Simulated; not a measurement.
```xyz
6

C     0.5141   -0.6525   -0.6655
B     0.2483   -0.9163    0.6486
F    -2.9580   -0.7508    0.0803
In   -1.5921   -0.4836   -1.3341
H    -0.1011   -1.1372    1.7590
H     1.1896   -0.4931   -1.4991
```

Geometry: r2SCAN-D4/def2-SVP; core potentials replace the inner electrons of In.

Method: isolated molecule in a Gaussian basis; Kohn-Sham density functional theory, functional PBE0.

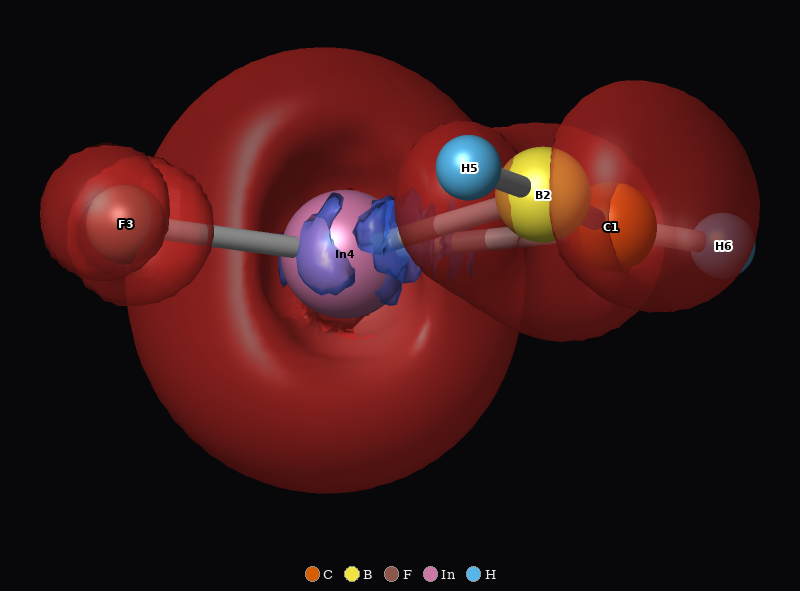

CH₂BFIn (SMILES [F][In]1[BH][CH]1) (doublet). Isosurfaces of the spin density (α minus β) at +0.015 (red) and −0.015 e/Å³ (blue), seen from one side.

Which atoms carry the spin?

The unpaired spin (1 electron) lies mostly on In4 (about 0.6), C1 (about 0.1), B2 (about 0.1) and F3 (about 0.1), in electrons by Hirshfeld's partition.

Time and hardware: the run behind this (6 atoms in its input) took 23 s on one thread of Intel Xeon at 2.5 GHz (Skylake/Cascade Lake). The host was shared with other jobs. The program was a development build.
